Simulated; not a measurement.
## Electronic structure of CH4NPSi (SMILES N#C[SiH2]P) in real space

```yaml
atoms:
  - { symbol: N, position_ang: [1.9856, -0.5745, 2.0923] }
  - { symbol: C, position_ang: [1.2750, -0.0951, 1.3226] }
  - { symbol: Si, position_ang: [0.1218, 0.6263, 0.0689] }
  - { symbol: P, position_ang: [-1.3765, -0.9715, -0.4312] }
  - { symbol: H, position_ang: [0.9658, 1.0890, -1.0571] }
  - { symbol: H, position_ang: [-0.5562, 1.7744, 0.7137] }
  - { symbol: H, position_ang: [-0.4481, -1.6865, -1.2346] }
  - { symbol: H, position_ang: [-1.8754, -0.2192, -1.5305] }
```

Geometry: PBE0-D4/def2-TZVP.

Level of theory: RKS PBE0-D4/def2-TZVPP.

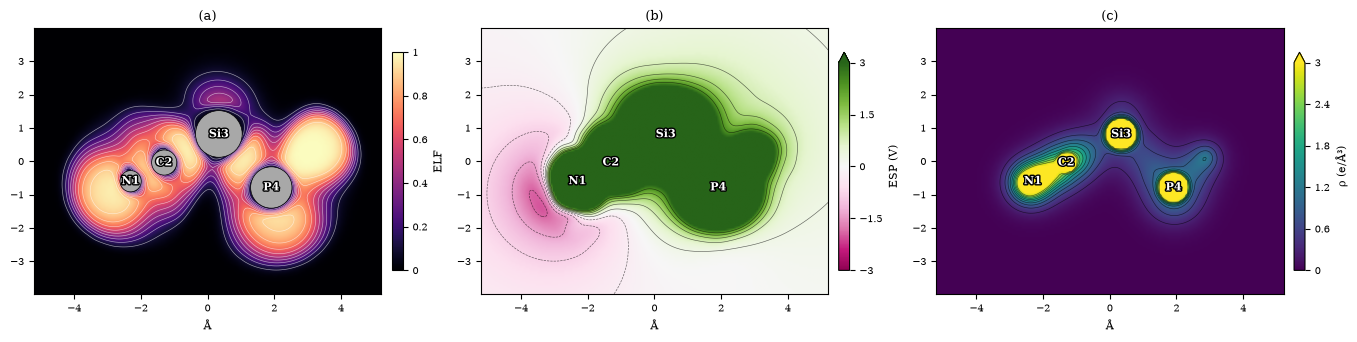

Figure 1. (a) ELF; (b) electrostatic potential; (c) total electron density on the plane of atoms C2, Si3 and P4. Grey discs cover the atomic cores in the ELF map.

Q: Describe what can be read from this map.

A:
- The section cuts through N, C, Si and P sites.
- C–N (1.15 Å): ρ is about 3.7 e/Å³ halfway; the ELF peaks at about 0.85 between the atoms: a multiple bond.
- C–Si (1.85 Å): ρ at the midpoint is about 0.93 e/Å³; the ELF peaks at about 0.95 between the atoms (localised, covalent bonding).
- Si–P (2.25 Å): ρ is about 0.73 e/Å³ halfway; the ELF peaks at about 0.95 between the atoms: a covalent bond.
- The ELF also peaks beside P4 and N1, away from the bonds: lone-pair regions.
- In this plane, outside the dense part of the molecule, the potential is most negative (−2.0 V) near N1.

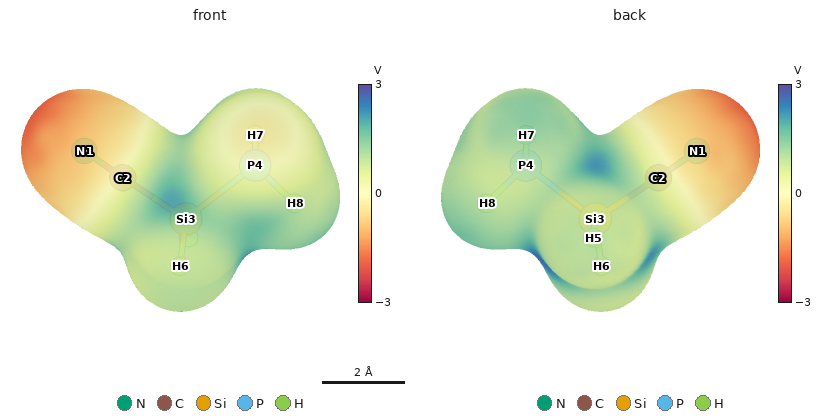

Figure 2. The electrostatic potential painted on the density surface at 0.004 e/bohr³, seen from the front and from behind; the colour scale runs from red (negative) to blue (positive).

Q: Which sites attract a positive test charge, and which a negative one?

A: A positive charge is drawn to the negative regions and a negative charge to the positive ones. The most negative region (about −1.9 V, or −44 kcal/mol for a unit charge) lies over N1, the most positive (about +2.5 V, or +58 kcal/mol for a unit charge) over Si3. N1 is a likely acceptor of a hydrogen bond.

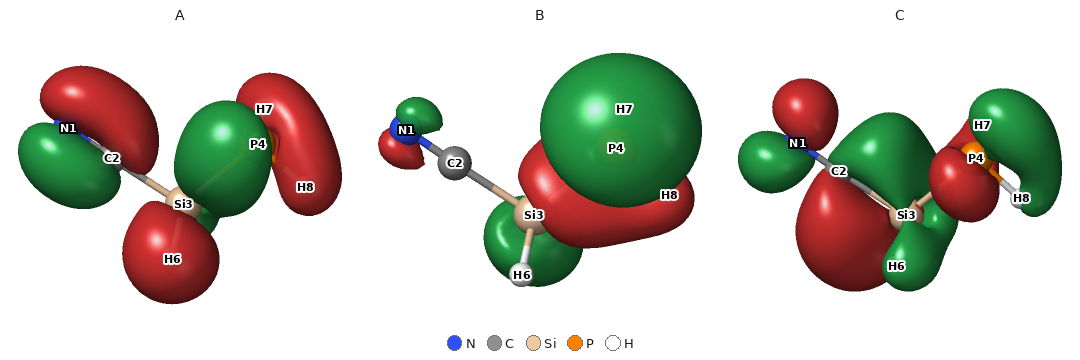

Figure 3. Three frontier orbitals at ±0.08 Å⁻³ᐟ² (green and red are the two phases), in no order.

Q: Which picture is the HOMO−1, the HOMO and the LUMO?

A: A is the HOMO−1 (−9.54 eV). By Hirshfeld shares it lies mainly on P4 (about 25 %), N1 (about 25 %), C2 (about 15 %), Si3 (about 15 %) and H6 (about 10 %). B is the HOMO (−8.28 eV). It lies mainly on P4 (about 70 %) and Si3 (about 15 %); largely a lone pair of P4. C is the LUMO (−0.88 eV). By Hirshfeld shares it lies mainly on Si3 (about 25 %), N1 (about 20 %), C2 (about 20 %) and P4 (about 20 %).

Q: What is the HOMO–LUMO gap?

A: 7.40 eV between the orbital energies.

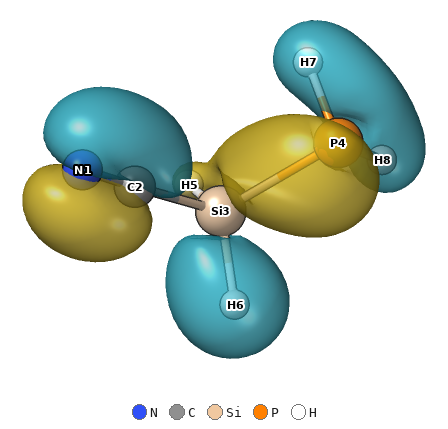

Figure 4. The HOMO−1 at ±0.1 Å⁻³ᐟ² (yellow and cyan are the two phases), seen at a tilt.

Q: Where does this orbital lie, and at what energy?

A: Its weight (Hirshfeld) is mainly on P4 (about 25 %), N1 (about 25 %), C2 (about 15 %), Si3 (about 15 %) and H6 (about 10 %). Its energy is −9.54 eV.

Timing: the PBE0-D4/def2-TZVPP single point behind this (8 atoms in its input) took 2.9 s on 2 threads of Arm Neoverse V1. The command was `dft run in.yaml --threads 2 --pin off --events-out ev --progress --plain --max-ram 4352MiB`. The host was shared, so the time is rough. The program was a development build.
